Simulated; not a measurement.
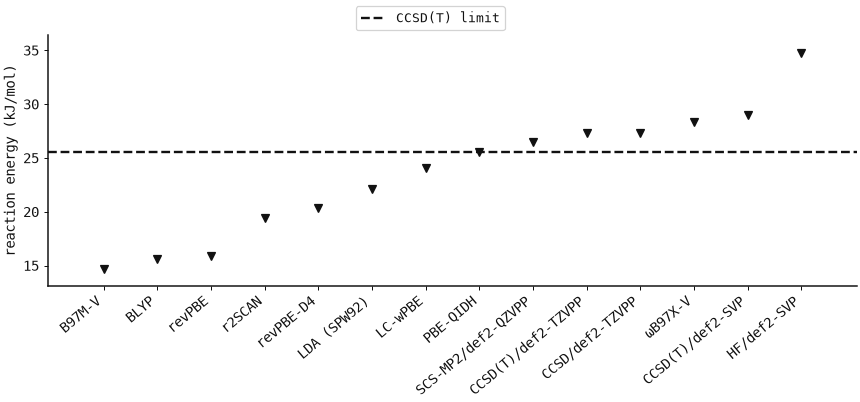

Electronic reaction energy of CH₄BNO (B1NCO1) → CH₄BNO (OB1CN1) (SMILES in brackets) at several levels (functionals in def2-TZVPP unless a basis is named), isolated molecules at PBE0-D4 triple-zeta geometries, minima by their frequencies, no zero-point or thermal terms. The line is frozen-core CCSD(T) at the basis limit (MP2 extrapolated from triple and quadruple zeta, plus CCSD(T) less MP2 in a smaller set). PBE-QIDH holds a correlation term that converges slowly with the basis, so part of the distance to the limit is basis error. No dispersion term is added to BLYP, revPBE, r2SCAN, LC-wPBE and PBE-QIDH. The distance of SCS-MP2/def2-QZVPP, CCSD(T)/def2-TZVPP, CCSD/def2-TZVPP, CCSD(T)/def2-SVP and HF/def2-SVP to the limit includes basis error.

**What range do the values span, the line included?**

From 14.7 kJ/mol (B97M-V) to 34.8 kJ/mol (HF/def2-SVP).

**Which level comes closest to the line (CCSD(T) limit), and which misses most?**

Closest PBE-QIDH (25.5 kJ/mol), against 25.5 kJ/mol; farthest B97M-V (14.7 kJ/mol).
